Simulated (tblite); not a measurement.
## Run report: Si5N3H14F, geometry relaxation (part 1 of 2)

System: Si5N3H14F.
Method: GFN2-xTB geometry optimisation, gas phase (tblite 0.8.0).

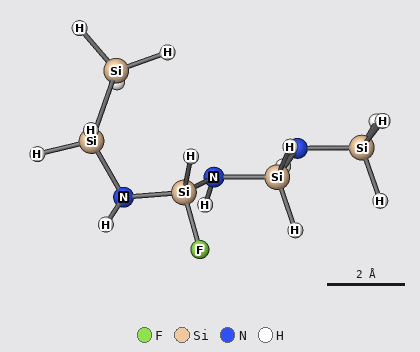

Figure 1. The structure as given in the input (ball-and-stick view, seen at a tilt). Bond lengths as drawn: F–Si 1.60 Å, H–N 1.01 to 1.02 Å, H–Si 1.46 to 1.50 Å, N–Si 1.67 to 1.71 Å and Si–Si 2.32 Å.

**Input**
```
{"job": {"xc": "GFN2-xTB", "basis": "xTB", "kind": "relax"}, "charge": 0, "multiplicity": 1}
F      0.310600     1.949900     2.240200
Si    -0.561800     1.123700     1.177000
N     -1.619700     0.201700     2.104800
Si    -3.050700    -0.137200     1.230900
Si    -2.906500    -1.546800    -0.606900
N      0.402100    -0.082200     0.530900
Si     1.669600     0.639200    -0.309500
N      2.255200    -0.693800    -1.136000
Si     3.656800    -0.294800    -1.984100
H     -1.212300     1.993900     0.197600
H     -1.872700     0.750300     2.919200
H     -3.693300     1.146700     0.896700
H     -3.950700    -0.767100     2.252400
H     -2.163600    -0.870700    -1.719900
H     -4.277800    -1.838900    -1.114400
H     -2.248100    -2.834400    -0.260300
H      0.769000    -0.614900     1.314100
H      2.679500     1.092900     0.661600
H      1.183900     1.662000    -1.248800
H      2.441700    -1.452800    -0.488900
H      3.381600     0.810700    -2.940700
H      4.703700     0.086500    -1.013100
H      4.098700    -1.497200    -2.692600
```

The first line tells a small driver script what to run in tblite; the rest is the geometry in Å.

Machine: 1 CPU thread, shared host.

Run as:
```bash
OMP_NUM_THREADS=1 python <driver script> task.json out
```

**Log**
```
step      E/eV     max force
  0    -801.40187    2.128
  1    -801.58645    0.967
  2    -801.68801    0.800
  3    -801.80392    0.744
  4    -801.91342    0.928
  5    -802.02102    0.847
  6    -802.11464    0.596
  7    -802.19561    0.625
  8    -802.24853    0.435
  9    -802.28070    0.373
 10    -802.30978    0.315
 11    -802.34371    0.409
 12    -802.37280    0.390
 13    -802.39503    0.263
 14    -802.41195    0.248
 15    -802.42720    0.321
 16    -802.44179    0.307
 17    -802.45212    0.283
 18    -802.45965    0.264
 19    -802.46634    0.258
 20    -802.47975    0.187
 21    -802.48624    0.161
 22    -802.49303    0.149
 23    -802.49785    0.199
 24    -802.50386    0.211
 25    -802.50937    0.206
 26    -802.51365    0.157
 27    -802.51665    0.182
 28    -802.51951    0.133
 29    -802.52322    0.183
 30    -802.52839    0.173
 31    -802.53315    0.163
 32    -802.53670    0.167
 33    -802.53917    0.129
 34    -802.54116    0.121
 35    -802.54310    0.152
 36    -802.54512    0.116
 37    -802.54703    0.094
 38    -802.54858    0.111
 39    -802.54981    0.090
 40    -802.55107    0.094
 41    -802.55266    0.082
 42    -802.55420    0.082
 43    -802.55526    0.073
 44    -802.55603    0.056
 45    -802.55691    0.065
 46    -802.55817    0.094
 47    -802.55977    0.121
 48    -802.56127    0.106
 49    -802.56239    0.060
 50    -802.56329    0.066
 51    -802.56439    0.109
 52    -802.56612    0.139
 53    -802.56862    0.139
 54    -802.57136    0.103
 55    -802.57346    0.088
 56    -802.57486    0.081
 57    -802.57605    0.082
 58    -802.57752    0.098
 59    -802.57966    0.111
 60    -802.58213    0.122
 61    -802.58418    0.135
 62    -802.58551    0.153
 63    -802.58663    0.064
 64    -802.58760    0.056
 65    -802.58916    0.084
 66    -802.59049    0.094
 67    -802.59165    0.079
 68    -802.59263    0.058
 69    -802.59329    0.056
 70    -802.59407    0.066
 71    -802.59497    0.065
 72    -802.59595    0.091
 73    -802.59670    0.059
 74    -802.59726    0.065
 75    -802.59767    0.060
 76    -802.59810    0.048
 77    -802.59851    0.060
 78    -802.59899    0.064
 79    -802.59950    0.056
 80    -802.60003    0.041
 81    -802.60054    0.047
 82    -802.60110    0.055
 83    -802.60166    0.068
 84    -802.60225    0.051
 85    -802.60278    0.051
 86    -802.60335    0.066
 87    -802.60388    0.064
 88    -802.60468    0.073
 89    -802.60533    0.056
 90    -802.60604    0.044
 91    -802.60661    0.049
 92    -802.60718    0.052
 93    -802.60771    0.088
 94    -802.60831    0.055
 95    -802.60899    0.054
 96    -802.60973    0.058
 97    -802.61048    0.059
 98    -802.61125    0.090
 99    -802.61199    0.097
100    -802.61283    0.087
101    -802.61365    0.060
102    -802.61475    0.087
103    -802.61549    0.104
104    -802.61651    0.094
105    -802.61721    0.070
106    -802.61784    0.063
107    -802.61849    0.075
108    -802.61947    0.091
109    -802.62069    0.093
110    -802.62173    0.076
111    -802.62237    0.056
112    -802.62279    0.089
113    -802.62324    0.064
114    -802.62389    0.072
115    -802.62507    0.080
116    -802.62576    0.064
117    -802.62629    0.043
118    -802.62663    0.047
119    -802.62698    0.061
120    -802.62738    0.059
121    -802.62776    0.043
122    -802.62800    0.029
123    -802.62800    0.029
124    -802.62805    0.024
125    -802.62818    0.029
126    -802.62829    0.031
127    -802.62841    0.029
128    -802.62851    0.021
129    -802.62858    0.018
130    -802.62865    0.019
131    -802.62874    0.029
132    -802.62888    0.032
133    -802.62907    0.039
134    -802.62929    0.034
135    -802.62948    0.027
136    -802.62964    0.031
137    -802.62979    0.032
138    -802.62998    0.041
139    -802.63025    0.048
140    -802.63057    0.047
141    -802.63090    0.047
142    -802.63118    0.035
143    -802.63141    0.034
144    -802.63163    0.030
145    -802.63182    0.036
146    -802.63202    0.039
147    -802.63222    0.032
148    -802.63238    0.027
149    -802.63249    0.022
150    -802.63257    0.022
151    -802.63265    0.022
152    -802.63275    0.028
153    -802.63286    0.024
154    -802.63295    0.021
155    -802.63304    0.026
156    -802.63314    0.028
157    -802.63326    0.032
158    -802.63339    0.032
159    -802.63353    0.030
160    -802.63365    0.024
161    -802.63376    0.022
162    -802.63384    0.018
163    -802.63392    0.025
164    -802.63402    0.028
165    -802.63418    0.036
166    -802.63438    0.041
167    -802.63457    0.029
168    -802.63470    0.023
169    -802.63481    0.024
170    -802.63497    0.041
171    -802.63519    0.049
172    -802.63544    0.037
173    -802.63566    0.030
174    -802.63588    0.044
175    -802.63616    0.068
176    -802.63650    0.071
177    -802.63679    0.043
178    -802.63695    0.025
179    -802.63709    0.031
180    -802.63728    0.051
181    -802.63753    0.061
182    -802.63775    0.042
183    -802.63787    0.018
184    -802.63793    0.016
185    -802.63800    0.032
186    -802.63812    0.042
187    -802.63830    0.035
188    -802.63845    0.022
189    -802.63854    0.023
190    -802.63866    0.032
191    -802.63882    0.037
192    -802.63898    0.032
193    -802.63909    0.020
194    -802.63915    0.018
195    -802.63921    0.029
196    -802.63932    0.035
197    -802.63950    0.037
198    -802.63970    0.044
199    -802.63986    0.035
200    -802.63995    0.021
201    -802.64002    0.023
202    -802.64010    0.027
203    -802.64022    0.048
204    -802.64038    0.056
205    -802.64056    0.047
206    -802.64070    0.025
207    -802.64079    0.020
208    -802.64088    0.029
209    -802.64100    0.039
210    -802.64117    0.036
211    -802.64133    0.021
212    -802.64141    0.021
213    -802.64146    0.022
214    -802.64152    0.020
215    -802.64163    0.022
216    -802.64176    0.022
217    -802.64187    0.017
218    -802.64192    0.013
219    -802.64197    0.015
220    -802.64203    0.021
221    -802.64211    0.023
222    -802.64220    0.019
223    -802.64227    0.016
224    -802.64231    0.014
225    -802.64234    0.014
226    -802.64237    0.014
227    -802.64240    0.017
228    -802.64244    0.018
229    -802.64250    0.018
230    -802.64256    0.013
231    -802.64260    0.014
232    -802.64263    0.015
233    -802.64267    0.016
234    -802.64271    0.016
235    -802.64277    0.014
236    -802.64283    0.015
237    -802.64288    0.017
238    -802.64293    0.024
239    -802.64299    0.022
240    -802.64304    0.016
241    -802.64309    0.013
242    -802.64313    0.015
243    -802.64319    0.023
244    -802.64325    0.022
245    -802.64330    0.014
246    -802.64332    0.010
247    -802.64334    0.011
248    -802.64337    0.012
249    -802.64340    0.013
250    -802.64342    0.011
251    -802.64343    0.008
252    -802.64345    0.009
253    -802.64346    0.009
254    -802.64347    0.008
255    -802.64348    0.007
256    -802.64348    0.006
257    -802.64349    0.008
258    -802.64351    0.013
259    -802.64352    0.012
260    -802.64353    0.009
261    -802.64354    0.007
262    -802.64355    0.007
263    -802.64355    0.008
264    -802.64356    0.007
265    -802.64356    0.006
266    -802.64357    0.005
267    -802.64357    0.005
268    -802.64358    0.005
269    -802.64358    0.007
270    -802.64359    0.007
271    -802.64359    0.007
272    -802.64360    0.005
273    -802.64360    0.005
274    -802.64361    0.006
275    -802.64361    0.008
276    -802.64362    0.007
277    -802.64362    0.006
278    -802.64363    0.005
279    -802.64364    0.007
280    -802.64365    0.010
281    -802.64366    0.010
282    -802.64367    0.007
283    -802.64368    0.007
284    -802.64369    0.007
285    -802.64370    0.008
286    -802.64372    0.007
287    -802.64373    0.007
288    -802.64373    0.007
289    -802.64374    0.008
290    -802.64374    0.009
291    -802.64375    0.007
292    -802.64376    0.005
293    -802.64377    0.005
294    -802.64377    0.007
295    -802.64378    0.008
296    -802.64379    0.007
297    -802.64381    0.008
298    -802.64382    0.006
299    -802.64382    0.006
300    -802.64383    0.008
301    -802.64384    0.010
302    -802.64385    0.011
303    -802.64386    0.010
304    -802.64387    0.007
305    -802.64388    0.007
306    -802.64389    0.010
307    -802.64390    0.011
308    -802.64392    0.010
309    -802.64393    0.009
310    -802.64395    0.011
311    -802.64397    0.011
312    -802.64398    0.013
313    -802.64400    0.011
314    -802.64401    0.011
315    -802.64402    0.008
316    -802.64403    0.009
317    -802.64405    0.008
318    -802.64406    0.009
319    -802.64407    0.010
320    -802.64408    0.013
321    -802.64410    0.012
322    -802.64411    0.010
323    -802.64413    0.011
324    -802.64414    0.012
325    -802.64416    0.019
326    -802.64418    0.020
327    -802.64420    0.015
328    -802.64422    0.008
329    -802.64423    0.008
330    -802.64425    0.011
331    -802.64426    0.011
332    -802.64428    0.008
333    -802.64429    0.011
334    -802.64431    0.012
335    -802.64434    0.013
336    -802.64436    0.011
337    -802.64437    0.006
338    -802.64438    0.008
339    -802.64439    0.012
340    -802.64440    0.014
341    -802.64442    0.010
342    -802.64443    0.006
343    -802.64443    0.007
344    -802.64444    0.009
345    -802.64446    0.012
346    -802.64446    0.009
347    -802.64447    0.005
348    -802.64447    0.004
```

**Trajectory as extended XYZ (Å, eV, eV/Å), 12 frames, from step=0 to step=348**
```
23
Properties=species:S:1:pos:R:3:forces:R:3 step=0 energy=-801.40187
F     0.3106    1.9499    2.2402    0.0500   0.5040   0.1260
Si   -0.5618    1.1237    1.1770   -0.4040   1.0710  -0.1190
N    -1.6197    0.2017    2.1048   -0.6410   0.4130   1.2680
Si   -3.0507   -0.1372    1.2309   -1.7310  -1.1060  -0.4180
Si   -2.9065   -1.5468   -0.6069    0.3590   0.2810  -0.0190
N     0.4021   -0.0822    0.5309   -0.0150  -0.8780   0.4370
Si    1.6696    0.6392   -0.3095    0.3100   1.5360   0.0250
N     2.2552   -0.6938   -1.1360    0.1970  -1.4320  -0.1390
Si    3.6568   -0.2948   -1.9841    1.6430   0.3770  -1.2990
H    -1.2123    1.9939    0.1976    0.4890   0.0260   0.2030
H    -1.8727    0.7503    2.9192    0.1030  -0.3750   0.2450
H    -3.6933    1.1467    0.8967   -0.0850   0.0500  -0.0050
H    -3.9507   -0.7671    2.2524    0.2800   0.2680  -0.1330
H    -2.1636   -0.8707   -1.7199   -0.2610  -0.3830   0.2970
H    -4.2778   -1.8389   -1.1144    0.3830   0.0100   0.1160
H    -2.2481   -2.8344   -0.2603   -0.2090   0.2750  -0.2390
H     0.7690   -0.6149    1.3141   -0.2400  -0.3560  -0.3230
H     2.6795    1.0929    0.6616   -0.0590   0.4360  -0.1110
H     1.1839    1.6620   -1.2488    0.1960  -0.2390   0.2440
H     2.4417   -1.4528   -0.4889   -0.3290  -0.1610  -0.3490
H     3.3816    0.8107   -2.9407    0.0540  -0.4080   0.4340
H     4.7037    0.0865   -1.0131   -0.0280   0.0800  -0.2640
H     4.0987   -1.4972   -2.6926   -0.0630   0.0090   0.0220
23
Properties=species:S:1:pos:R:3:forces:R:3 step=31 energy=-802.53315
F     0.0486    2.0323    2.5203    0.0240  -0.0130  -0.0020
Si   -0.6461    1.1988    1.3216    0.0270   0.0430   0.0230
N    -1.9416    0.3560    2.0693    0.0350   0.0120   0.0370
Si   -3.4136   -0.1656    1.3059   -0.0410   0.0910   0.0500
Si   -2.8948   -1.4892   -0.4939    0.0180  -0.0050  -0.0050
N     0.4719    0.1067    0.6248   -0.0910  -0.1080  -0.0010
Si    1.8248    0.6953   -0.2648   -0.0410   0.0390  -0.0050
N     2.6439   -0.6175   -1.0147   -0.0230  -0.1030  -0.0110
Si    3.9572   -0.3942   -2.1082    0.0620   0.0070  -0.0660
H    -1.0262    2.2113    0.3557    0.0020  -0.0180   0.0170
H    -2.0282    0.5800    3.0475   -0.0050  -0.0120  -0.0040
H    -4.1999    1.0301    0.9231   -0.0140  -0.0790   0.0520
H    -4.1324   -0.8145    2.4164   -0.0130   0.0190  -0.0360
H    -2.0881   -0.8311   -1.5213    0.0490   0.0340  -0.0490
H    -4.1273   -1.9233   -1.1581   -0.0660  -0.0360  -0.0560
H    -2.1932   -2.7314   -0.1595    0.0500  -0.0700   0.0240
H     0.4809   -0.8429    0.9539   -0.0110   0.0140   0.0080
H     2.7834    1.4053    0.5757    0.0710   0.0810   0.0830
H     1.2455    1.5767   -1.2723    0.0110   0.1200  -0.1100
H     2.3054   -1.5547   -0.8918   -0.0750   0.0240   0.0400
H     3.6023    0.6277   -3.0886   -0.0270   0.0340  -0.0520
H     5.1409    0.0555   -1.3779    0.0540  -0.0070   0.0480
H     4.1822   -1.6847   -2.7531    0.0030  -0.0670   0.0140
23
Properties=species:S:1:pos:R:3:forces:R:3 step=63 energy=-802.58663
F     0.1469    1.9163    2.6158   -0.0010   0.0190   0.0080
Si   -0.6601    1.2904    1.3636    0.0390  -0.0110   0.0040
N    -1.9202    0.3728    2.0829   -0.0300   0.0320   0.0060
Si   -3.3567   -0.2440    1.3197    0.0250  -0.0030  -0.0360
Si   -2.7646   -1.5116   -0.5073   -0.0030  -0.0200  -0.0050
N     0.3508    0.2594    0.4460    0.0320   0.0170  -0.0310
Si    1.7751    0.8681   -0.3209    0.0550   0.0050  -0.0250
N     2.4977   -0.4989   -1.0827   -0.0390  -0.0500  -0.0110
Si    3.9133   -0.5303   -2.0719   -0.0390  -0.0240   0.0310
H    -1.0319    2.4386    0.5590   -0.0340  -0.0120   0.0390
H    -2.0009    0.5397    3.0732   -0.0220   0.0110  -0.0200
H    -4.2710    0.8664    0.9806    0.0270   0.0060   0.0250
H    -4.0059   -0.9767    2.4159   -0.0300  -0.0270   0.0330
H    -1.9407   -0.8297   -1.5107   -0.0070   0.0010   0.0080
H    -3.9830   -1.9568   -1.2038    0.0490  -0.0110  -0.0040
H    -2.0438   -2.7488   -0.1629   -0.0120   0.0190  -0.0160
H     0.3030   -0.7297    0.6236   -0.0320   0.0410   0.0130
H     2.7275    1.4584    0.6233    0.0110  -0.0030   0.0280
H     1.3557    1.8864   -1.2889   -0.0120  -0.0460  -0.0180
H     2.0365   -1.3815   -0.9402   -0.0030   0.0230  -0.0400
H     3.7553    0.3646   -3.2182   -0.0290   0.0230  -0.0040
H     5.0678   -0.1037   -1.2822    0.0390   0.0120   0.0140
H     4.0445   -1.9228   -2.5038    0.0150  -0.0020  -0.0020
```

Timing: the GFN2-xTB geometry optimisation behind this (23 atoms in its input) took 4.5 s on one thread of Arm Neoverse V1. The machine was shared, so the time is rough.
